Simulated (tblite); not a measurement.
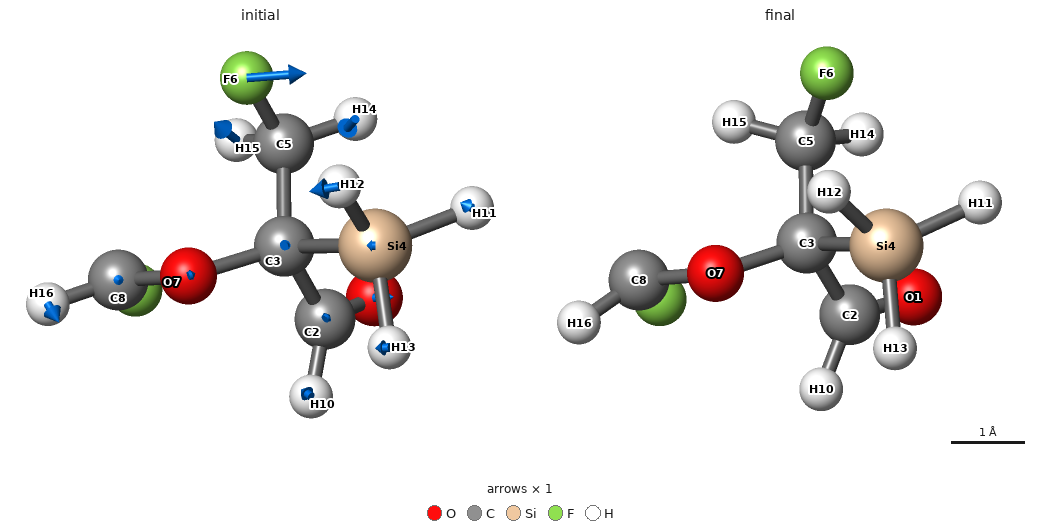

The structure of C₄H₇F₂O₂Si (multiplicity 2) before (left) and after (right) a relaxation, at one scale. The blue arrows give the displacements, at their true length.

The picture is a ball-and-stick view, seen at a tilt.

Computed with tblite 0.8.0, GFN2-xTB geometry optimisation, gas phase. 

What changed between the two?

Answer. The energy falls by 9.74 kcal/mol in 100 geometry steps. The atom that moves furthest after the best rigid fit is an F atom (0.83 Å). By element the largest moves are F 0.83 Å, H 0.59 Å, O 0.31 Å, Si 0.12 Å, C 0.11 Å. Among the contacts that change: H–Si 1.494 → 1.457 Å, C–O 1.239 → 1.202 Å, C–C 1.513 → 1.483 Å, C–O 1.451 → 1.421 Å. Bond angles that change, for instance: Si–C–O 109.9° → 100.7°, C–Si–H 112.1° → 103.8°, O–C–F 124.7° → 116.5°. Among other motions, groups turn about C–C by about 35°. Cost: 0.56 s on 1 thread of Arm Neoverse V2, with other jobs on the host.
